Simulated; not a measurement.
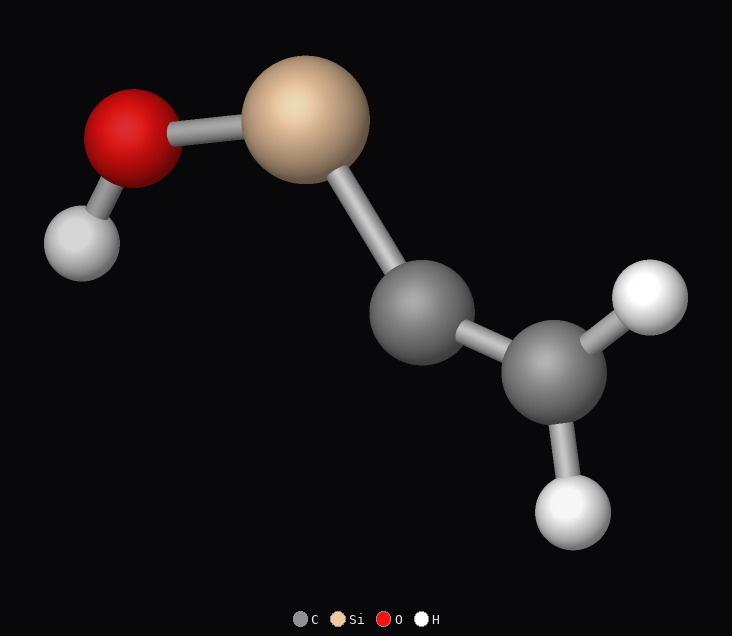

Charge +1, singlet. The geometry was computed by an optimisation with PBE-D4/def2-SVP. No frequency run is at hand to confirm it as a minimum. Method: RKS PBE-D4/def2-SVP.

What does the calculation give?

The species is C2H3OSi(+).
- dispersion correction: −10.7 kJ/mol

Cost: the run behind this (7 atoms in its input) needed 10 s of wall time on 2 threads of Arm Neoverse V1. The host was shared, so the time is rough. The program was a development build.
